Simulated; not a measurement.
## Electronic structure of SiH$_{4}$···Cl$_{2}$Si in real space

Input

```
crystal:
  periodic: [false, false, false]
  atoms:
    - {symbol: Si, position_ang: [-0.077756, -0.588752, 1.278599]}
    - {symbol: Si, position_ang: [-0.153154, 1.394325, -1.367335]}
    - {symbol: H, position_ang: [0.052962, -0.758485, -0.204162]}
    - {symbol: Cl, position_ang: [-1.257032, 0.407491, -2.833115]}
    - {symbol: Cl, position_ang: [1.787006, 1.163685, -2.091902]}
    - {symbol: H, position_ang: [-1.451976, -0.121030, 1.576665]}
    - {symbol: H, position_ang: [0.176673, -1.905923, 1.915715]}
    - {symbol: H, position_ang: [0.923176, 0.408691, 1.725633]}
basis:
  gaussian: {orbitals: def2-TZVPP}
hamiltonian: {xc: pbe0, dispersion: d4}
output: {orbitals: {seedname: orbitals}}
```

Command:

```sh
dft run in.yaml --threads 4 --pin off --events-out ev --progress --plain --max-ram 9574MiB
```

The product side of a reaction path; geometry: PBE0-D4/def2-TZVP.

Theory: RKS PBE0-D4/def2-TZVPP.

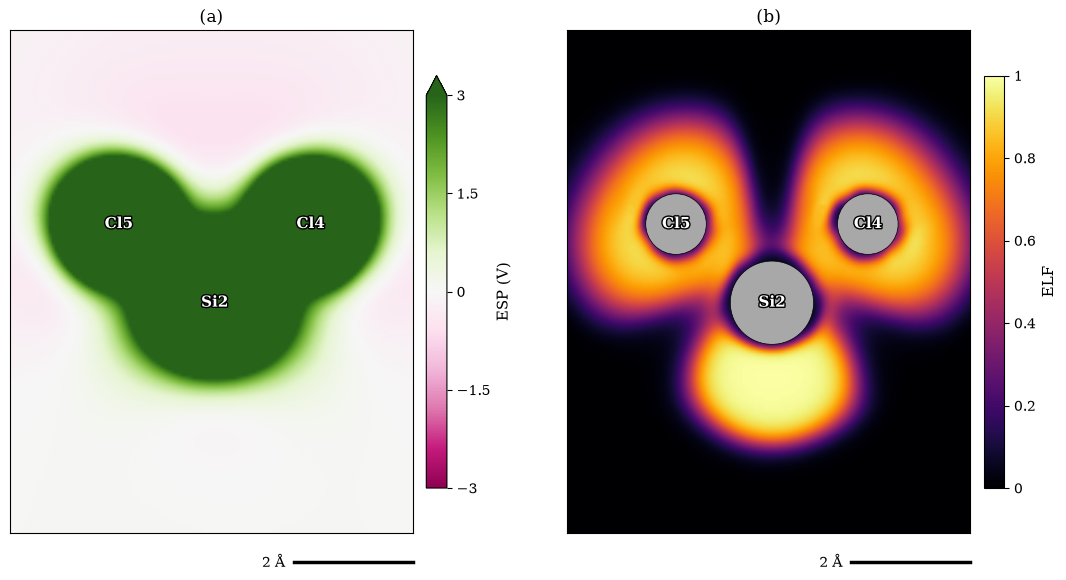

Figure 1. (a) molecular electrostatic potential; (b) electron localisation function on the plane of atoms Cl4, Si2 and Cl5. Grey discs cover the atomic cores in the ELF map.

### Describe what can be read from this map.

Atoms in the plane: Si and Cl. Si–Cl (2.08 Å): the ELF peaks at about 0.85 between the atoms, as expected for a shared but strongly polarised pair. The ELF also peaks beside Si2, Cl5 and Cl4, away from the bonds: lone-pair regions. Outside the dense part of the complex the potential is most negative (−0.5 V) near Cl5.

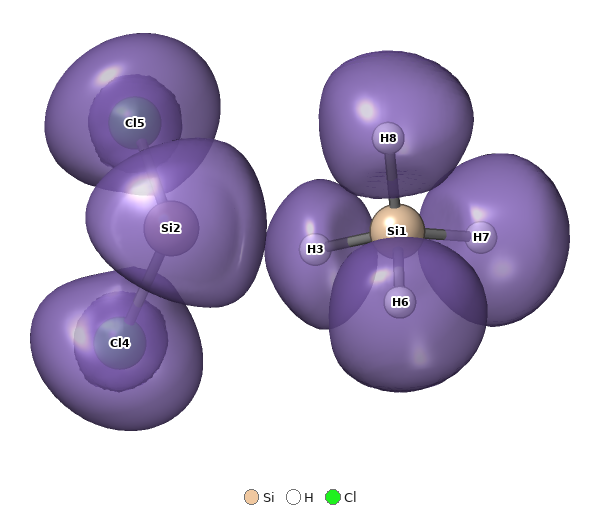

Figure 2. Isosurface of the ELF at 0.75 (purple), seen across its widest extent. Only the valence region is drawn (cores and ρ < 0.01 e/Å³ removed).

### Identify the bonds, lone pairs and shells in this picture.

The ELF exceeds this value in four regions around hydrogen nuclei, two regions on Cl in which the atom's valence shell and bonds are merged and one lobe on Si, pointing away from the bonds (lone pairs).


Si2···H3 (2.46 Å): the ELF climbs to about 1 towards the hydrogen, whose own shell it is.

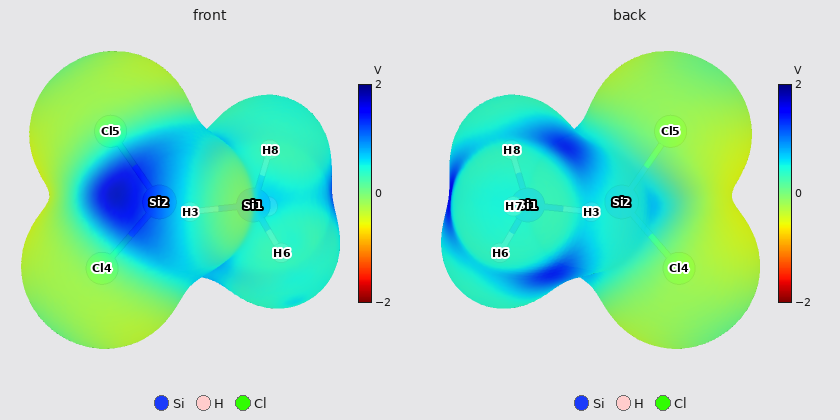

Figure 3. The electrostatic potential painted on the density surface at 0.002 e/bohr³, seen from the front and from behind; red is negative and blue positive.

### Describe the electrostatic potential map.

The most negative region (about −0.5 V) lies over Cl4 and Cl5, the most positive (about +1.6 V) over Si1 and Si2.

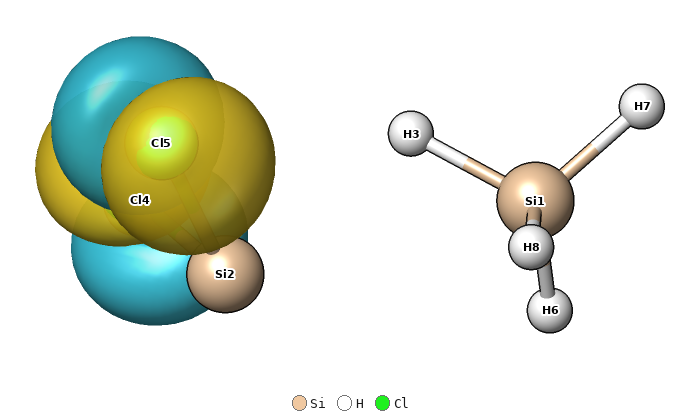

Figure 4. The HOMO−1 at ±0.15 Å⁻³ᐟ² (yellow and cyan are the two phases), seen from one side.

### Where does this orbital lie, and at what energy?

By Hirshfeld shares it lies mainly on Cl5 (about 50 %) and Cl4 (about 45 %); largely a combination of lone pairs on Cl5 and Cl4. Its energy is −9.05 eV.

The PBE0-D4/def2-TZVPP run behind this (8 atoms in its input) needed 2 s on 4 threads of Arm Neoverse V2. The host was shared, and the program was a development build.
